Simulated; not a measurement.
**Cd2Sn: a trial structure relaxed**

Where does Cd2Sn go from the start given, Cu2Sb type (P4/nmm, No. 129)?

Method: DFT PBE, scalar-relativistic, plane waves, PAW.

### 1 The structure to begin with

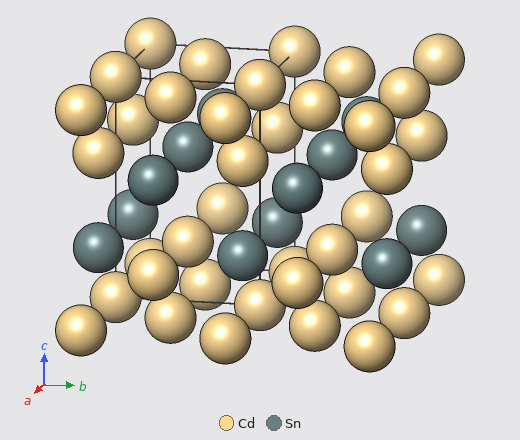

Start, viewed slightly off an axis; cadmium orange, tin teal. 2×2×1 cells are drawn. Atoms on the faces are drawn again on the opposite ones.

Coordinates:

```cif
data_structure
_symmetry_space_group_name_H-M 'P 1'
_symmetry_Int_Tables_number 1
_cell_length_a 4.4656
_cell_length_b 4.4656
_cell_length_c 6.8136
_cell_angle_alpha 90.000
_cell_angle_beta 90.000
_cell_angle_gamma 90.000
_cell_volume 135.87
loop_
_atom_site_label
_atom_site_type_symbol
_atom_site_fract_x
_atom_site_fract_y
_atom_site_fract_z
_atom_site_occupancy
Cd1 Cd 0.00000 0.00000 0.00000 1
Cd2 Cd 0.50000 0.50000 0.00000 1
Cd3 Cd 0.00000 0.50000 0.27000 1
Cd4 Cd 0.50000 0.00000 0.73000 1
Sn1 Sn 0.00000 0.50000 0.70000 1
Sn2 Sn 0.50000 0.00000 0.30000 1
```

### 2 Quick check of gap, pressure and forces

input.yaml

```yaml
crystal:
  lattice:
    - [4.465555693, 0.0, 0.0]
    - [0.0, 4.465555693, 0.0]
    - [0.0, 0.0, 6.8135520356]
  atoms:
    - { symbol: Cd, position: [0.0, 0.0, 0.0] }
    - { symbol: Cd, position: [0.5, 0.5, 0.0] }
    - { symbol: Cd, position: [0.0, 0.5, 0.27] }
    - { symbol: Cd, position: [0.5, 0.0, 0.73] }
    - { symbol: Sn, position: [0.0, 0.5, 0.7] }
    - { symbol: Sn, position: [0.5, 0.0, 0.3] }
basis:
  ecutwfc: 420
kpoints:
  mp_grid: { grid: [4, 4, 4] }
hamiltonian:
  xc: pbe
scf:
  occupations: { method: gaussian, width: 0.1 }
  lower_state_search: "off"
output:
  forces: true
  stress: true
  eigenvalues: true
```

On the command line:

```sh
dft run input.yaml --threads 1 --pin off --max-ram 2560MiB --backend cpu --events-out ev --progress --plain --runs-dir out
```

Log (excerpt; [...] marks lines left out):

```text
Warning: RAYON_NUM_THREADS=1 ignored (pool sized by the plan → 1); use --threads N
[...]
Pseudopotentials: kind: paw
Pseudopotential: Cd, paw, valence charge 20, recommended cutoff 420 eV (normal), Cd.paw
Pseudopotential: Sn, paw, valence charge 14, recommended cutoff 420 eV (normal), Sn.paw
Functional definition: PBE
[...]
Crystal: 6 atoms, lattice volume = 135.870 Å³
Basis set: ecut = 420 eV, 2655 PW (Γ), exchange–correlation on 60×60×96 points (8 copies of the dense FFT grid, shifted against one another)
Bands: 65, of which v1, the nominal top of the filled ones, is band 54 counted from 1 (53 counted from 0)
Symmetry: 16 space group operations
Space group: P4/nmm (ITA 129), of the structure as read, at distance tolerance 5.1e-5 Å
[...]
SCF converged after 7 iterations
Free energy (F): -45065.107623 eV
[...]
E sigma→0 (E₀):  -45065.098678 eV
Entropy (-TS):   -0.017889 eV (-2.982 meV/atom)
Fermi energy:    14.003858 eV
[...]
--- Forces (eV/Å), atoms counted from 1 ---
  atom   1  Cd     0.00000000     0.00000000     0.00000000
  atom   2  Cd    -0.00000000     0.00000000    -0.00000000
  atom   3  Cd    -0.00000000     0.00000000     0.96497402
  atom   4  Cd     0.00000000     0.00000000    -0.96497402
  atom   5  Sn     0.00000000     0.00000000    -1.10168700
  atom   6  Sn    -0.00000000     0.00000000     1.10168700
[...]
--- Stress (GPa, compression-positive) ---
        8.346055       0.000000      -0.000000
        0.000000       8.346055      -0.000000
       -0.000000      -0.000000      12.189885
  P = ⅓ Tr σ = 9.6273 GPa (96.273 kbar)
--- Band table (eV; the first three rows and the last of 18) ---
[...]
```

Run time: 11 s. Hardware: 1 thread of Arm Neoverse V1, shared host; peak memory 0.42 GiB.

From the probe: pressure 9.6 GPa, largest force 1.10 eV/Å, gap on this mesh none (metal). Stress or forces are large, so a loose relaxation on a coarse mesh comes first.

(Continued in part 2 of 3.)
